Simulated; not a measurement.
# SnCl2 monolayer (1T): following an unstable mode

Wanted: the energy along a soft mode of SnCl2 monolayer (1T) and the structure at the end.

Calculated with an electronic-structure code; DFT LDA, scalar-relativistic, plane waves, PAW.

## Step 1: The structure

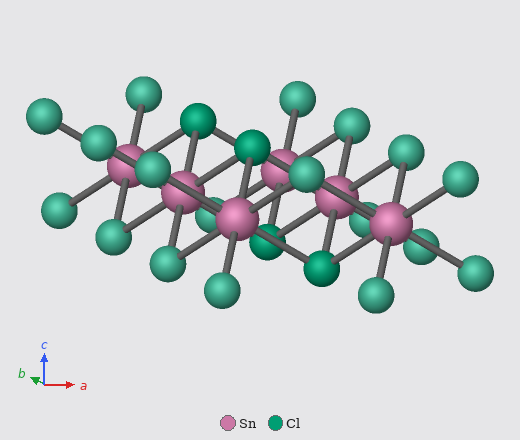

The cell as given, slightly off an axis (tin pink, chlorine teal). 1×2×1 cells are drawn. Some periodic images of atoms are drawn too.

The cell holds 3 atoms: 1 Sn and 2 Cl. Its edges and angles: a = 4.136 Å, b = 4.136 Å, c = 29.200 Å, α = 90.0°, β = 90.0°, γ = 120.0°. Vacuum lies along c.

## Step 2: Phonons on a q mesh

The cell comes from relaxations at this level that are not shown. Stability and thermal properties need the whole zone. Linear response on a 3×3×1 q mesh gives force constants as far as a supercell of that size would, and the tensors from the zone-centre run are typed in so that the long-range dipole term is interpolated apart.

input.yaml

```yaml
crystal:
  lattice:
    - [4.1358248817, 0.0, 0.0]
    - [-2.0679124409, 3.5817294132, 0.0]
    - [0.0, 0.0, 29.2]
  atoms:
    - { symbol: Sn, position: [0.0, 0.0, 0.3424657534] }
    - { symbol: Cl, position: [0.3333333333, 0.6666666667, 0.3934246581] }
    - { symbol: Cl, position: [0.6666666667, 0.3333333333, 0.2915068488] }
  periodic: [true, true, false]
kpoints:
  mp_grid: { grid: [9, 9, 1] }
hamiltonian:
  xc: lda
scf:
  occupations: { method: fixed }
output:
  eigenvalues: true
phonons:
  method: dfpt
  qmesh: [3, 3, 1]
  temperatures: { t_max: 1000, t_step: 50 }
  qpath:
    path:
      - [0.0, 0.0, 0.0]
      - [0.5, 0.0, 0.0]
      - [0.33333333, 0.33333333, 0.0]
      - [0.0, 0.0, 0.0]
    npoints: 10
  isolated: true
  non_analytic_term:
    high_frequency_dielectric_tensor: [[1.7995, 0.0, 0.0], [0.0, 1.7995, 0.0], [0.0, 0.0, 1.1424]]
    born_effective_charges:
      - { species: Sn, tensor: [[4.2069, 0.0, 0.0], [0.0, 4.2069, 0.0], [0.0, 0.0, 0.485]] }
      - { species: Cl, tensor: [[-2.1035, 0.0, 0.0], [0.0, -2.1035, 0.0], [0.0, 0.0, -0.2425]] }
      - { species: Cl, tensor: [[-2.1035, 0.0, 0.0], [0.0, -2.1035, 0.0], [0.0, 0.0, -0.2425]] }
    source: "zone-centre run at this cell"
```

Run with:

```bash
dft run input.yaml --threads 8 --pin off --max-ram 14336MiB --backend cpu --events-out ev --progress --plain --runs-dir out
```

Numbers of over 12 decimals in the logs are rounded to 6 here.

Output:

```text
Warning: phonons: the dynamical matrix that this run interpolates holds no multipole term above the dipole-dipole one, and a site of this crystal is no centre of inversion, so its interpolated transverse optical and acoustic branches and sound speeds can stay off near Gamma, and the density of states and the thermodynamics with them. What a run solves at a wave vector of phonons.qpoints, Gamma apart, where the deck admits one, is free of this, and under fd what a larger phonons.supercell samples
Warning: crystal.symmetry: narrowed to the stabiliser of the run's FFT grids — unitary ops 12 → 6. A phonons.method: dfpt run fills in the rows of the dynamical matrix that it does not solve by its symmetry operations, which is exact only for operations that map its FFT grids onto themselves: filled in by any other, the frequencies could depend on the order in which like atoms are typed, or, by more than the grids' own error, on where the crystal sits among the grids' points. Excluded: 6 operations. The run can therefore solve more perturbations, solve them on more k-points, or both, and cost more. [rest of the remark cut]
Engine: dft, x86_64-unknown-linux-gnu
Pseudopotentials: kind: paw
Pseudopotential: Sn, paw, valence charge 14, recommended cutoff 420 eV (normal), Sn.paw
Pseudopotential: Cl, paw, valence charge 7, recommended cutoff 420 eV (normal), Cl.paw
Functional definition: SPW92
  exchange = slater_x
  correlation = pw_c
Crystal: 3 atoms, lattice volume = 432.551 Å³
Basis set: ecut = 420 eV, 8305 PW (Γ), exchange–correlation on 60×60×400 points (8 copies of the dense FFT grid, shifted against one another)
Bands: 18, of which v1, the nominal top of the filled ones, is band 14 counted from 1 (13 counted from 0)
Symmetry: 12 space group operations
k-points: 12 of 81 (irreducible under 6 space group operations, time reversal used)
Non-local potential: Sn, projectors of the file, l = 0: 2, l = 1: 2, l = 2: 2, l = 3: 2
Non-local potential: Cl, projectors of the file, l = 0: 2, l = 1: 2, l = 2: 2
PAW form: soft (Blöchl's): semilocal exchange-correlation on the pseudo side does not see the compensation charge
PAW frozen core: Sn, regenerated for the run's functional, and the local potential with it (the file was generated under x = pbe(κ = 0.804, μ = 0.219515), c = pbe(β = 0.066725))
PAW frozen core: Cl, regenerated for the run's functional, and the local potential with it (the file was generated under x = pbe(κ = 0.804, μ = 0.219515), c = pbe(β = 0.066725))
PAW one-centre angular grid: Sn, 590 points (default); XC on 64 Gauss nodes
PAW one-centre angular grid: Cl, 110 points (default); XC on 64 Gauss nodes
Initial density: superposition of atomic densities (neutral atoms: chi_scale 0, normalization atom), corrected by the library's trained network
Initial wavefunctions: pseudopotential atomic-orbital guess
Functional: x = slater, c = lda
SCF iter   1: F=—  HF=-7970.286213 eV  |F-HF|=—  |Δ(HF+E_count)|=         —  Δρ=2.82e-3  dr2=4.49e-2  ethr=1.77e-3  ⟨swp⟩=6.2  Hψ=1224  notcnv=0  defer=19
preconditioner: auto → none  [insulator: Δε(μ)=2.010 eV  Ē_g=10.172 eV  n_scr=16 (ndim 8)  ℏωp=7.6 eV  f_vac=0.779  ε∞_Penn≈1.6]
SCF iter   2: F=—  HF=-7970.273543 eV  |F-HF|=—  |Δ(HF+E_count)|=   1.27e-2  Δρ=1.41e-3  dr2=8.79e-3  ethr=1.60e-4  ⟨swp⟩=3.7  Hψ=498  notcnv=0  defer=23
SCF iter   3: F=—  HF=-7970.271104 eV  |F-HF|=—  |Δ(HF+E_count)|=   2.44e-3  Δρ=5.90e-4  dr2=1.02e-3  ethr=3.14e-5  ⟨swp⟩=3.8  Hψ=465  notcnv=0  defer=23
SCF iter   4: F=—  HF=-7970.270913 eV  |F-HF|=—  |Δ(HF+E_count)|=   1.91e-4  Δρ=1.78e-4  dr2=1.06e-4  ethr=3.63e-6  ⟨swp⟩=2.8  Hψ=408  notcnv=0  defer=23
SCF iter   5: F=—  HF=-7970.270905 eV  |F-HF|=—  |Δ(HF+E_count)|=   8.08e-6  Δρ=4.54e-5  dr2=4.05e-6  ethr=3.78e-7  ⟨swp⟩=2.9  Hψ=406  notcnv=0  defer=23
SCF iter   6: F=—  HF=-7970.270916 eV  |F-HF|=—  |Δ(HF+E_count)|=   1.04e-5  Δρ=7.63e-6  dr2=1.94e-7  ethr=1.45e-8  ⟨swp⟩=2.2  Hψ=428  notcnv=0  defer=23
SCF iter   7: F=—  HF=-7970.270892 eV  |F-HF|=—  |Δ(HF+E_count)|=   2.36e-5  Δρ=1.65e-6  dr2=9.67e-9  ethr=6.91e-10  ⟨swp⟩=2.9  Hψ=497  notcnv=0  defer=20
SCF iter   8: F=—  HF=-7970.270892 eV  |F-HF|=—  |Δ(HF+E_count)|=   1.70e-8  Δρ=4.68e-7  dr2=7.93e-10  ethr=3.45e-11  ⟨swp⟩=2.6  Hψ=457  notcnv=0  defer=19
SCF iter   9: F=-7970.270892 eV  HF=-7970.270892 eV  |F-HF|=2.46e-11  |Δ(HF+E_count)|=   1.25e-9  Δρ=4.61e-8  dr2=8.13e-12  ethr=1.00e-12  ⟨swp⟩=21.4  Hψ=2454  notcnv=0
SCF 1 converged in 9 iterations: F = -7970.270892 eV  dr2 = 8.13e-12
  greatest PAW one-centre occupation: 0.994 electrons in one spin orbital (limit 2), on the Sn atom at site 0 (counted from 0), in its partial waves of l = 2
NSCF: frozen V_eff on 12 k-points
NSCF: frozen V_eff on 25 k-points
DFPT response loops at q = (0, 0, 0) (fractional): preconditioner auto → none (the input reference at scf.mixing.eps_inf says where Resta's filter doesn't serve); β = 0.50; Broyden in place of MSR1
NSCF: frozen V_eff on 90 k-points
DFPT response loops at q = (0, 0.333333, 0) (fractional): mixed as the last ones told, above
NSCF: frozen V_eff on 90 k-points
DFPT response loops at q = (0.333333, 0.333333, 0) (fractional): mixed as the last ones told, above
SCF converged after 9 iterations
Free energy (F): -7970.270892 eV
Harris-Foulkes:  -7970.270892 eV  (|F-HF|=2.46e-11)
Internal energy: -7970.270892 eV  (E = F + TS)
E sigma→0 (E₀):  -7970.270892 eV
Fermi energy:    -6.711076 eV
--- Per-component energies (eV) ---
  E_band       = -490.688781
  E_kinetic    = 506.871537
  E_local      = -30042.790389  (includes V_loc(G=0)·N_el)
  E_nonlocal   = 31.634683
  E_hartree    = 14848.153520
  E_xc         = -591.186856
  E_vxc        = -341.329123  (∫ρ·V_xc dr)
  E_paw        = -5239.112821  (= ΣΔE_a)
  E_vpaw       = -341.382469  (= ΣTr[D̂ρ^β])
  E_aug_tail   = 0.000201  (compensation charges beyond the density's cutoff)
  E_ewald      = 12515.353352
  E_core_change = 0.805882  (= ΣΔE_core)
  E_smearing   = -0.000000  (= −TS)
  E_closure    = -0.000000  (closes the sum)
  Σ components = -7970.270892   (vs F -7970.270892, Δ=0.00e0)
--- Band table (eV; the first three rows and the last of 12) ---
  k-point 0: bands = [... 10 lower, -8.9254, -8.9254, -8.7814, -7.5433, -4.6120, -2.7187, -2.7187, -0.5107]
  k-point 1: bands = [... 10 lower, -9.0545, -8.8418, -8.7682, -7.3000, -4.2793, -2.9040, -2.5935, -0.2998]
  k-point 2: bands = [... 10 lower, -9.3357, -8.8097, -8.7584, -7.0273, -3.7965, -2.8148, -2.3136, -0.0204]
  k-point 11: bands = [... 10 lower, -10.0588, -8.8324, -8.8324, -6.7111, -2.3762, -2.3762, -2.0061, 0.9957]
--- Phonons (Γ-DFPT): 6 representative perturbations + reference (Σ response iterations 28) ---
  ASR residual: 1.514e-4 → 0.000e0 eV/Å²; symmetrization residual: 2.827e-5 eV/Å²
  The last average, over the group as it would stand without the narrowing to the FFT grids, took up to 1.084e-5 eV/Å² of the zone centre's force constants
  ASR residual per site (eV/Å²): 6.53e-5 1.51e-4 1.40e-4
  Γ frequencies (cm⁻¹): 0.00 0.00 0.00 70.86 70.86 152.99 152.99 176.92 211.89
--- Phonons (arbitrary-q DFPT): 3 irreducible q on the 3×3×1 mesh ---
  q = [0.0000, 0.0000, 0.0000] (star 1, of the zone-centre solve; hermiticity 7.72e-6, symmetrization 7.39e-11, taken by the last average 1.48e-6): -0.00 0.00 0.00 70.86 70.86 152.99 152.99 176.92 211.89
  q = [0.0000, 0.3333, 0.0000] (star 6, 9 solved perturbations on 45 of 81 k-point pairs; hermiticity 4.08e-6, symmetrization 1.17e-9, taken by the last average 1.30e-6): -37.25 32.68 47.48 67.30 80.04 143.00 164.80 177.81 203.33
  q = [0.3333, 0.3333, 0.0000] (star 2, 6 solved perturbations in 192 linear systems a pass and spin channel, the states on 45 of 81 k-point pairs; hermiticity 6.07e-6, symmetrization 1.81e-6, taken by the last average 1.94e-6): -74.30 58.85 72.27 72.27 108.55 108.55 163.29 163.29 189.24
  sum rule: each row above includes the acoustic sum rule's correction from the zone centre's row sums; it moved no ω² by more than (1.08 cm⁻¹)²
  mesh force constants: q→R imaginary residual 1.66e-16; ASR residual 1.514e-4 → 0.000e0 eV/Å²; symmetrization residual 3.553e-15 eV/Å²
  interpolated dispersion: 31 rows × 9 modes
  density of states and harmonic sums: on the 18×18×1 q-mesh, interpolated from the force constants of a 3×3×1 supercell (with the dipole–dipole term of supplied tensors)
  largest difference from the sums on the solved wave vectors: F 1.25e-1 eV, S 1.63e-4 and C_V 3.69e-5 eV/K
  zero-point energy: 0.058295 eV/cell   skipped modes (ω ≤ 0): 31, of them read as no rigid motion or as one in doubt: 28 (7.840e-1 modes/cell left out, lowest -85.65 cm⁻¹)   left out of the sums: 8.81e-2 of the cell's modes: C_V's classical limit lies that fraction below 3 k_B per atom; for a crystal, a wire or a layer, F and S can be off by more, and a phonons.interpolated_qmesh denser along its periods is the remedy for the sampling
```

Wall time 52 s (8 threads of Intel Xeon 6975P-C (Granite Rapids), shared host); peak memory 1.7 GiB.

The column dr2 measures how far the density is from self-consistency, as an energy; F and HF (Harris–Foulkes) agree once it is small.

Numbers from this step:

```yaml
gap_on_the_k_mesh: 2.099 eV
sum_rule_residual_before_enforcement: 1.51e-4 eV/Å²
lowest_frequency_on_the_path: -85.65 cm⁻¹
point_group: -3m
highest_frequency_on_the_path_or_at_a_solved_wavevector: 211.9 cm⁻¹
area_per_atom: 4.938 Å²
highest_optical_mode_at_the_zone_centre_no_lo_to_term: 211.9 cm⁻¹
lowest_optical_zone_centre_mode: 70.86 cm⁻¹
lowest_mode_on_the_q_mesh_acoustic_modes_at_gamma_apart: -74.3 cm⁻¹
```

Frequencies (cm⁻¹) solved at each irreducible wavevector; negative means imaginary. Frequencies by wavevector, by row:

```
q in reciprocal lattice units  star  mode 1  mode 2  mode 3  mode 4  mode 5  mode 6  mode 7  mode 8  mode 9
                        0 0 0     1       0       0       0    70.9    70.9     153     153   176.9   211.9
                   0 0.3333 0     6   -37.2    32.7    47.5    67.3      80     143   164.8   177.8   203.3
              0.3333 0.3333 0     2   -74.3    58.9    72.3    72.3   108.5   108.5   163.3   163.3   189.2
```

Interpolated from a 3×3×1 q mesh, with the LO-TO term (at Γ the limit along the path; where Γ stands inside the path, tables give the limit on arrival). The phonon branches at the labelled points (cm⁻¹):

```
point  branch 1  branch 2  branch 3  branch 4  branch 5  branch 6  branch 7  branch 8  branch 9
    Γ         0         0         0        71        71       153       153       177       212
    M       -86       -44        52        55        92       143       152       190       203
    K       -74        59        72        72       108       108       163       163       189
    Γ         0         0         0        71        71       153       153       177       212
```

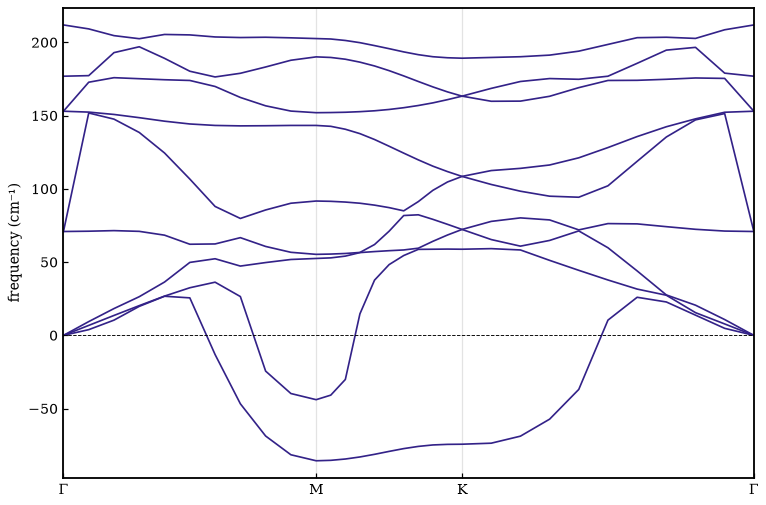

Phonon branches along the path.

Symmetry leaves 3 wavevectors to solve. The lowest mode among them, the acoustic zeros apart, lies at q = (0.333, 0.333, 0) and is imaginary, 74.3i cm⁻¹, so the energy falls along it. Between them the interpolated path dips to 86i cm⁻¹.

## Step 3: The mode frozen in, largest atomic shift 0 Å

The mode followed lies at q = (0.333, 0.333, 0) with frequency 74.3i cm⁻¹, the softest among the wavevectors solved. At small amplitude the distorted cell has space group no. 147 by a symmetry search on the positions. The undistorted cell that holds it gives the zero of energy on the same k mesh.

System of this step: SnCl2 monolayer (1T). The cell holds 9 atoms: 3 Sn and 6 Cl. Its edges and angles: a = 7.163 Å, b = 7.163 Å, c = 29.200 Å, α = 90.0°, β = 90.0°, γ = 60.0°. It derives from SnCl2. Vacuum lies along c.

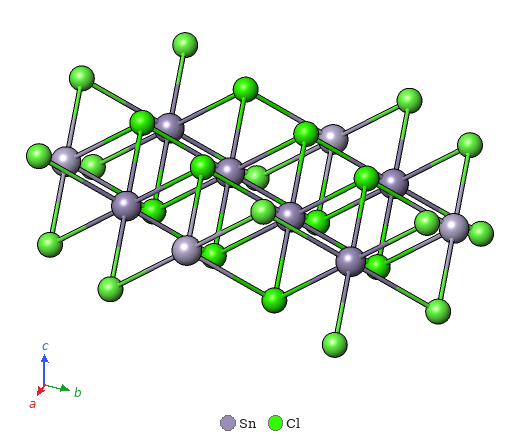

The cell of this step (tin purple, chlorine green). Some periodic images of atoms are drawn too.

input.yaml

```yaml
crystal:
  lattice:
    - [6.2037373226, 3.5817294132, 0.0]
    - [0.0, 7.1634588264, 0.0]
    - [0.0, 0.0, 29.2]
  atoms:
    - { symbol: Sn, position: [0.6666666667, 0.6666666667, 0.3424657534] }
    - { symbol: Sn, position: [0.0, 0.0, 0.3424657534] }
    - { symbol: Sn, position: [0.3333333333, 0.3333333333, 0.3424657534] }
    - { symbol: Cl, position: [0.0, 0.3333333333, 0.3934246581] }
    - { symbol: Cl, position: [0.3333333333, 0.6666666667, 0.3934246581] }
    - { symbol: Cl, position: [0.6666666667, 1.0, 0.3934246581] }
    - { symbol: Cl, position: [0.3333333333, 1.0, 0.2915068488] }
    - { symbol: Cl, position: [0.6666666667, 0.3333333333, 0.2915068488] }
    - { symbol: Cl, position: [1.0, 0.6666666667, 0.2915068488] }
  periodic: [true, true, false]
kpoints:
  mp_grid: { grid: [6, 6, 1] }
hamiltonian:
  xc: lda
scf:
  occupations: { method: gaussian, width: 0.02 }
output:
  forces: true
  stress: true
  eigenvalues: true
```

Output:

```text
[...]
Crystal: 9 atoms, lattice volume = 1297.654 Å³
Basis set: ecut = 420 eV, 25243 PW (Γ)
Bands: 51, of which v1, the nominal top of the filled ones, is band 42 counted from 1 (41 counted from 0)
Symmetry: 36 space group operations
[...]
k-points: 7 of 36
[...]
k-point 0: bands = [... 38 lower, -8.7816, -7.5434, -6.7112, -6.7112, -4.6121, -2.7188, -2.7188, -2.3763, ... 5 higher]
  k-point 1: bands = [... 38 lower, -8.7456, -7.3483, -6.7935, -6.7574, -4.3521, -2.8764, -2.7777, -2.6203, ... 5 higher]
  k-point 2: bands = [... 38 lower, -8.6988, -7.0597, -7.0231, -6.8313, -3.7939, -3.3311, -3.0500, -2.8243, ... 5 higher]
  k-point 6: bands = [... 38 lower, -8.7606, -7.0368, -7.0368, -7.0368, -3.6534, -3.6534, -3.6534, -2.1879, ... 5 higher]
[key lines of the parts left out:]
SCF converged after 6 iterations
Free energy (F): -23910.812790 eV
Fermi energy:    -5.661596 eV
P = ½ c Tr σ = -0.0008 N/m
```

Elapsed: 2 s, on 8 threads; peak memory 2.6 GiB.

This step gave:

```yaml
energy_from_the_undistorted_cell: 0 meV/atom
```

## Step 4: The mode frozen in, largest atomic shift 0.32 Å

The atoms are moved along the unstable eigenvector, the largest shift by 0.32 Å, with the cell fixed.

input.yaml

```yaml
crystal:
  lattice:
    - [6.2037373226, 3.5817294132, 0.0]
    - [0.0, 7.1634588264, 0.0]
    - [0.0, 0.0, 29.2]
  atoms:
    - { symbol: Sn, position: [0.6666666082, 0.6666667251, 0.340812232] }
    - { symbol: Sn, position: [5.84e-08, -5.84e-08, 0.3441192153] }
    - { symbol: Sn, position: [0.3333333333, 0.3333333333, 0.342465813] }
    - { symbol: Cl, position: [-0.0257916486, 0.3849135585, 0.3934246559] }
    - { symbol: Cl, position: [0.3849135586, 0.6408778036, 0.3934246602] }
    - { symbol: Cl, position: [0.6408743477, 0.9742105089, 0.3934246581] }
    - { symbol: Cl, position: [0.2817531081, 1.0257888419, 0.2915068467] }
    - { symbol: Cl, position: [0.6924555297, 0.2817531081, 0.2915068509] }
    - { symbol: Cl, position: [1.0257894911, 0.6924589856, 0.2915068488] }
  periodic: [true, true, false]
kpoints:
  mp_grid: { grid: [6, 6, 1] }
hamiltonian:
  xc: lda
scf:
  occupations: { method: gaussian, width: 0.02 }
output:
  forces: true
  stress: true
  eigenvalues: true
  write_density: true
  write_potential: true
  elf: true
  volumetric_format: npy
```

Output:

```text
[...]
k-point 0: bands = [... 38 lower, -8.7146, -7.5019, -6.8279, -6.8048, -4.3367, -2.7210, -2.7210, -2.3304, ... 5 higher]
  k-point 1: bands = [... 38 lower, -8.6651, -7.3049, -6.8846, -6.8470, -4.1087, -2.8648, -2.7010, -2.5700, ... 5 higher]
  k-point 2: bands = [... 38 lower, -8.6193, -7.1258, -6.9941, -6.8882, -3.6221, -3.1475, -2.9756, -2.7224, ... 5 higher]
  k-point 7: bands = [... 38 lower, -8.6593, -7.0729, -7.0297, -7.0297, -3.5931, -3.4315, -3.4315, -2.2932, ... 5 higher]
[key lines of the parts left out:]
SCF converged after 7 iterations
Free energy (F): -23910.937171 eV
Fermi energy:    -5.570761 eV
P = ½ c Tr σ = 0.2350 N/m
```

The job ended after 3.5 s (8 threads; peak memory 2.9 GiB).

Numbers from this step:

```yaml
gap_on_the_k_mesh: 2.468 eV
energy_from_the_undistorted_cell: -13.82 meV/atom
```

The energy, extrapolated to zero smearing, is -13.82 meV/atom against the undistorted cell.

## Step 5: Energy along the mode, all amplitudes (two of the runs are shown above)

An imaginary frequency means negative curvature, so the energy should fall and then rise again as anharmonic terms take over.

This step gave:

- depth at the lowest point sampled: 13.82 meV/atom
- largest atomic shift at that point: 0.32 Å

Energy from the parent against largest atomic shift:

| largest atomic shift (Å) | energy from the parent (meV/atom) |
| --- | --- |
| 0.000 | 0 |
| 0.040 | -0.39 |
| 0.080 | -1.52 |
| 0.140 | -4.36 |
| 0.220 | -9.19 |
| 0.320 | -13.8 |
| 0.450 | -9.69 |
| 0.600 | 23.4 |

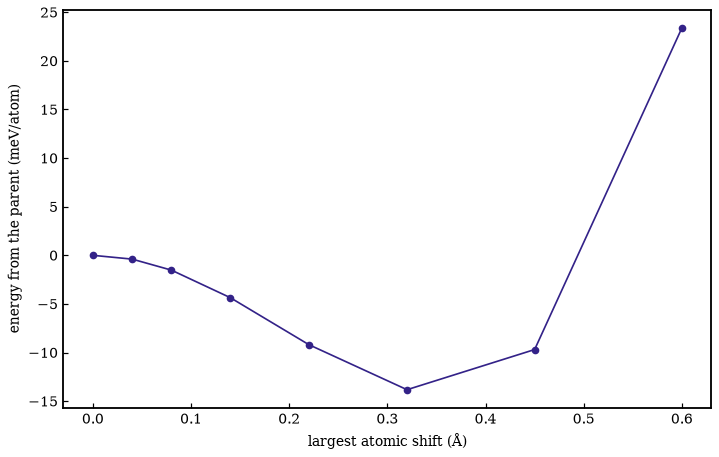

Energy from the parent, plotted against largest atomic shift.

Displacement at unit largest shift by atom:

```
atom  x (Å)  y (Å)  z (Å)  size
 Sn1   0.00   0.00  -0.15  0.15
 Sn2   0.00   0.00   0.15  0.15
 Sn3   0.00   0.00   0.00  0.00
 Cl4  -0.50   0.87   0.00  1.00
 Cl5   1.00   0.00   0.00  1.00
 Cl6  -0.50  -0.87   0.00  1.00
 Cl7  -1.00   0.00   0.00  1.00
 Cl8   0.50  -0.87   0.00  1.00
 Cl9   0.50   0.87   0.00  1.00
```

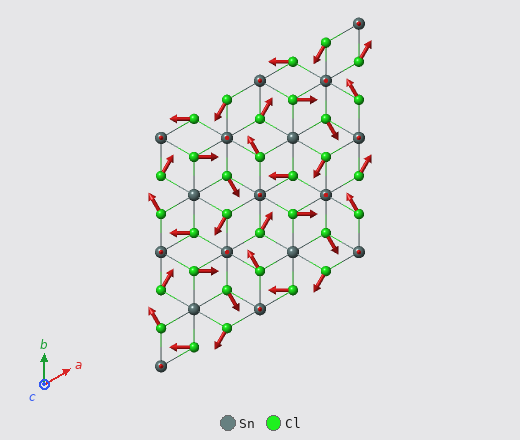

Displacement at unit largest shift as arrows, the longest 1 Å. 2×2×1 cells are drawn. Some periodic images of atoms are drawn too.

The lowest of the steps tried is at 0.32 Å, 13.8 meV/atom below the parent; the bottom of the well need not coincide with a step.

(Part 1 of 2 ends here.)

[Logs are printed without paths, hosts, clocks, repeated set-up lines and the standing remarks that a program may print on its own settings, such as how far it seeks lower states.]

[Hosts, paths, dates, database ids (printed as entryN), source tags and the programs' standing remarks are cut or masked in the printed files.]
